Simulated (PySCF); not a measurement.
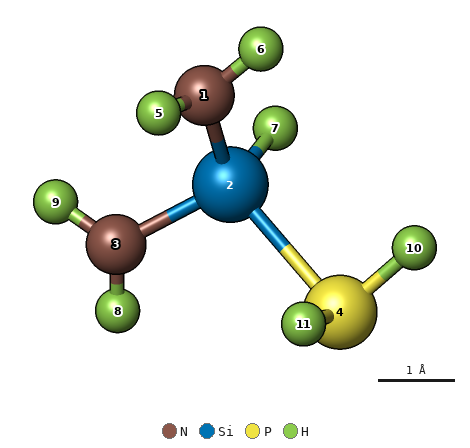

The structure as given in the input (ball-and-stick view, seen at a tilt; atoms are numbered from 1 in the order of the input).

**Geometry relaxation of SiPN2H7**

The run: geometry relaxation of SiPN2H7. Method and program: PBE0-D3(BJ)/def2-SVP geometry optimisation, gas phase (PySCF 2.14.0).

It belongs to a series of runs on one base structure; here: H on Si replaced by PH2.

### Input
```
{"job": {"xc": "PBE0", "basis": "def2-SVP", "d3": "d3bj", "grid": 1, "shake": 0.01, "kind": "geom"}, "charge": 0, "multiplicity": 1}
N      0.003630     1.321200     0.890330
Si    -0.371500     0.178630    -0.344840
N     -1.286320    -1.029020     0.479500
P      1.355500    -0.972420    -1.309210
H      0.234420     0.996340     1.788380
H      0.547150     2.149050     0.648400
H     -1.013590     0.955610    -1.404050
H     -1.396410    -1.903560     0.019980
H     -2.103560    -0.739770     0.993540
H      2.029470     0.156370    -1.645780
H      2.039330    -1.138270    -0.131910
```

The first line tells a small driver script what to run in PySCF; the rest is the geometry in Å.

Run on 1 CPU thread, shared host.

Launch command:
```bash
OMP_NUM_THREADS=1 python <driver script> task.json out
```

### Log
```
step   0  E = -743.95524332  max force = 0.032401
step   1  E = -743.96170612  max force = 0.006942
step   2  E = -743.96225122  max force = 0.002232
step   3  E = -743.96232956  max force = 0.000802
step   4  E = -743.96237428  max force = 0.001205
step   5  E = -743.96241300  max force = 0.000977
step   6  E = -743.96242603  max force = 0.000422
optimisation converged
```

### Trajectory as extended XYZ (Å, eV, eV/Å), 7 frames, from step=0 to step=6
```
11
Properties=species:S:1:pos:R:3:forces:R:3 step=0 energy=-20244.05331
N     0.0036    1.3212    0.8903   -0.1825   0.9745  -1.4945
Si   -0.3715    0.1786   -0.3448    0.5273  -0.3392   0.7246
N    -1.2863   -1.0290    0.4795    0.4313   0.7208   0.0711
P     1.3555   -0.9724   -1.3092   -1.6661  -1.2783  -0.7498
H     0.2344    0.9963    1.7884    0.4576  -0.6081   1.4439
H     0.5472    2.1490    0.6484   -0.2221  -0.1312   0.1022
H    -1.0136    0.9556   -1.4041   -0.2371   0.2984  -0.6093
H    -1.3964   -1.9036    0.0200   -0.2820  -0.9123  -0.2978
H    -2.1036   -0.7398    0.9935   -0.3036  -0.0435   0.1081
H     2.0295    0.1564   -1.6458    0.8537   1.4884  -0.4988
H     2.0393   -1.1383   -0.1319    0.6234  -0.1696   1.2003
11
Properties=species:S:1:pos:R:3:forces:R:3 step=1 energy=-20244.22917
N    -0.0702    1.3168    0.9421    0.1974   0.2772   0.2725
Si   -0.3112    0.1763   -0.3232   -0.2518  -0.0818  -0.2402
N    -1.2925   -1.0676    0.3656    0.0767  -0.1909  -0.0964
P     1.4134   -0.9765   -1.2698    0.2971   0.3570   0.2365
H     0.2265    0.9820    1.8584   -0.0221   0.0986  -0.2283
H     0.2504    2.2696    0.7659   -0.1151  -0.3529   0.0146
H    -0.8974    0.9648   -1.4674    0.1115   0.0126   0.0990
H    -1.3714   -1.9713   -0.0950    0.0325   0.1714   0.0830
H    -2.1540   -0.8169    0.8362   -0.0464   0.0226   0.0214
H     2.1250    0.2352   -1.6280   -0.1819  -0.3530   0.1173
H     2.1095   -1.1372   -0.0143   -0.0979   0.0391  -0.2795
11
Properties=species:S:1:pos:R:3:forces:R:3 step=2 energy=-20244.24400
N    -0.0706    1.3146    0.9413   -0.0067  -0.0299   0.1148
Si   -0.3234    0.1753   -0.3255   -0.0794  -0.0495  -0.0633
N    -1.2953   -1.0743    0.3634    0.0081   0.0059  -0.0114
P     1.4125   -0.9644   -1.2609    0.0722   0.0852   0.0569
H     0.2459    0.9841    1.8470    0.0311   0.0161  -0.0303
H     0.2499    2.2561    0.7537   -0.0026   0.0229  -0.0437
H    -0.8924    0.9789   -1.4598    0.0332   0.0195   0.0160
H    -1.3678   -1.9743   -0.0967    0.0097   0.0020   0.0004
H    -2.1588   -0.8281    0.8355   -0.0011  -0.0005  -0.0018
H     2.1179    0.2343   -1.6063   -0.0429  -0.0713   0.0084
H     2.1101   -1.1269   -0.0211   -0.0218  -0.0003  -0.0460
11
Properties=species:S:1:pos:R:3:forces:R:3 step=3 energy=-20244.24613
N    -0.0709    1.3121    0.9450   -0.0407  -0.0341   0.0359
Si   -0.3303    0.1741   -0.3239    0.0045  -0.0116  -0.0017
N    -1.2979   -1.0803    0.3601   -0.0130   0.0292  -0.0061
P     1.4123   -0.9564   -1.2559   -0.0170  -0.0272  -0.0056
H     0.2681    0.9851    1.8426    0.0412   0.0036   0.0114
H     0.2451    2.2529    0.7452   -0.0026   0.0247  -0.0260
H    -0.8913    0.9881   -1.4528    0.0024   0.0131  -0.0037
H    -1.3652   -1.9789   -0.1026    0.0041  -0.0162  -0.0081
H    -2.1631   -0.8389    0.8317    0.0031  -0.0065  -0.0013
H     2.1130    0.2388   -1.5993    0.0107   0.0283  -0.0158
H     2.1082   -1.1214   -0.0197    0.0075  -0.0034   0.0209
11
Properties=species:S:1:pos:R:3:forces:R:3 step=4 energy=-20244.24735
N    -0.0721    1.3087    0.9517   -0.0450  -0.0310  -0.0030
Si   -0.3350    0.1730   -0.3203    0.0441   0.0140   0.0231
N    -1.3006   -1.0866    0.3553   -0.0226   0.0212  -0.0091
P     1.4122   -0.9494   -1.2529   -0.0444  -0.0620  -0.0263
H     0.2964    0.9866    1.8393    0.0350   0.0015   0.0161
H     0.2340    2.2504    0.7392   -0.0038   0.0190  -0.0070
H    -0.8928    0.9966   -1.4435   -0.0101   0.0047  -0.0074
H    -1.3625   -1.9834   -0.1117    0.0010  -0.0133  -0.0056
H    -2.1675   -0.8511    0.8267    0.0055  -0.0072   0.0011
H     2.1088    0.2465   -1.5961    0.0249   0.0517  -0.0145
H     2.1071   -1.1160   -0.0172    0.0153   0.0013   0.0327
11
Properties=species:S:1:pos:R:3:forces:R:3 step=5 energy=-20244.24840
N    -0.0745    1.3030    0.9635   -0.0255  -0.0146  -0.0288
Si   -0.3388    0.1719   -0.3138    0.0502   0.0257   0.0276
N    -1.3034   -1.0954    0.3470   -0.0205   0.0020  -0.0134
P     1.4117   -0.9412   -1.2518   -0.0378  -0.0491  -0.0236
H     0.3384    0.9890    1.8347    0.0163  -0.0004   0.0097
H     0.2117    2.2483    0.7364   -0.0063   0.0059   0.0132
H    -0.8972    1.0073   -1.4283   -0.0124  -0.0038  -0.0055
H    -1.3587   -1.9891   -0.1272   -0.0012  -0.0036   0.0004
H    -2.1719   -0.8691    0.8198    0.0061  -0.0037   0.0054
H     2.1035    0.2588   -1.5941    0.0188   0.0360  -0.0043
H     2.1073   -1.1082   -0.0158    0.0121   0.0057   0.0193
11
Properties=species:S:1:pos:R:3:forces:R:3 step=6 energy=-20244.24876
N    -0.0765    1.2993    0.9705   -0.0022  -0.0027  -0.0217
Si   -0.3387    0.1718   -0.3105    0.0210   0.0146   0.0151
N    -1.3034   -1.0997    0.3419   -0.0097  -0.0060  -0.0130
P     1.4115   -0.9375   -1.2542   -0.0135  -0.0143  -0.0071
H     0.3577    0.9890    1.8330    0.0022  -0.0017   0.0022
H     0.1957    2.2485    0.7411   -0.0072  -0.0009   0.0143
H    -0.9009    1.0115   -1.4204   -0.0047  -0.0038  -0.0020
H    -1.3567   -1.9917   -0.1360   -0.0012   0.0013   0.0029
H    -2.1711   -0.8782    0.8181    0.0060  -0.0004   0.0064
H     2.1014    0.2658   -1.5951    0.0052   0.0098   0.0005
H     2.1092   -1.1037   -0.0181    0.0041   0.0041   0.0026
```

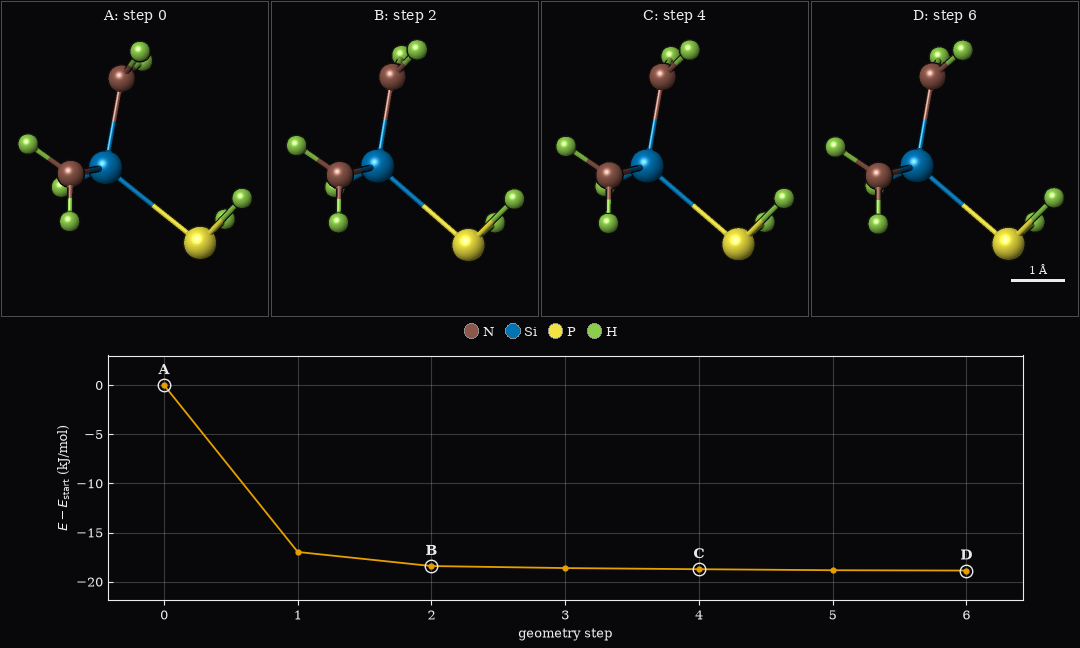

Frames of the relaxation (ball-and-stick view, seen at a tilt) above the curves, on which the letters mark them (steps are counted from 0).

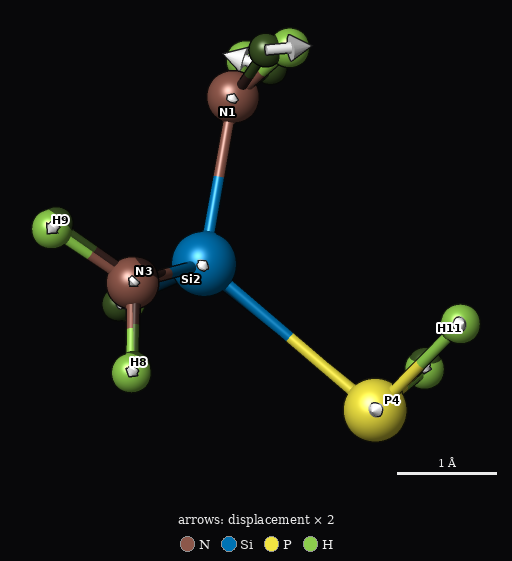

Start (faint) and end (solid) with the displacements as white arrows, magnified 2 times (ball-and-stick view, seen at a tilt). The two geometries are laid on each other by the best rigid fit. After 6 geometry steps the energy has fallen by 18.9 kJ/mol. Largest force component: 1.7 eV/Å at the start, 0.022 eV/Å at the end. The largest move after the best rigid fit is that of H6, 0.26 Å. By element the largest moves are H 0.26 Å, P 0.07 Å, Si 0.05 Å, N 0.05 Å. Among the contacts that change: P4–H10 1.357 → 1.428 Å, P4–H11 1.372 → 1.429 Å, Si2–H7 1.462 → 1.501 Å, N1–H5 0.982 → 1.014 Å. Among the angles that change: Si2–N3–H8 117.0° → 120.0°, N1–Si2–N3 103.7° → 106.6°, N1–Si2–P4 118.1° → 120.6°. (Atoms are counted from 1 in the order of the input.)

### Key numbers

| quantity | value |
| --- | --- |
| outcome | converged |
| total energy | −743.962426 hartree |
| dipole moment | 1.73 D |
| point group | C1 |
| wall time | 22 s |
| peak memory | 0.4 GiB |

Hardware: one thread of Arm Neoverse V1. The machine was shared with other jobs.
